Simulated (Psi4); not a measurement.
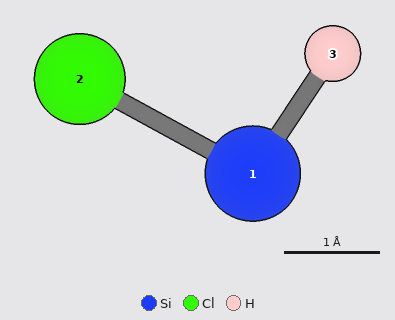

Fig. 1: The structure as given in the input (ball-and-stick view, seen on its broad side; atoms are numbered from 1 in the order of the input). Bond lengths as drawn: Cl–Si 2.08 Å and H–Si 1.53 Å.

**Run report: SiHCl, energy and gradient calculation**

SiHCl, SMILES [SiH]Cl, computed with HSE06/cc-pVTZ, RKS (Psi4 1.11).

The run did not end well. The geometry comes from this level: PBE0-D4/def2-TZVP.

### File result.json
```
{
 "driver": "gradient",
 "model": {
  "method": "hse06",
  "basis": "cc-pVTZ"
 }
}
```

The run was set up as follows.

### Input file (input.json)
```
{
  "schema_name": "qcschema_input",
  "schema_version": 1,
  "molecule": {
    "schema_name": "qcschema_molecule",
    "schema_version": 2,
    "symbols": ["Si", "Cl", "H"],
    "geometry": [-1.03613683, 1.07897693, -0.44202584, 2.41019449, 0.66673317, 1.39127306, -1.37407656, -1.7457101, -0.94924723],
    "molecular_charge": 0,
    "molecular_multiplicity": 1,
    "fix_symmetry": "c1",
    "fix_com": true,
    "fix_orientation": true
  },
  "driver": "gradient",
  "model": {
    "method": "hse06",
    "basis": "cc-pVTZ"
  },
  "keywords": {
    "puream": true,
    "e_convergence": 1e-09,
    "d_convergence": 1e-08,
    "scf_type": "pk",
    "dft_radial_points": 99,
    "dft_spherical_points": 590,
    "scf_properties": ["QUADRUPOLE", "MAYER_INDICES", "MULLIKEN_CHARGES"]
  }
}
```

Run as:
```bash
psi4 --qcschema input.json -n 1 --memory 2200MB
```

### Outcome

```json
{"quantity": "outcome", "value": "stopped at the time limit"}
{"quantity": "hardware", "value": "1 thread of Intel Xeon @ 2.50GHz (Skylake/Cascade Lake), 189 GiB of memory available, shared host"}
{"quantity": "wall time", "value": "2.3 min"}
{"quantity": "peak memory", "value": "0.91 GiB"}
```

### What went wrong

The run was cut off by its time limit, so the output is incomplete.
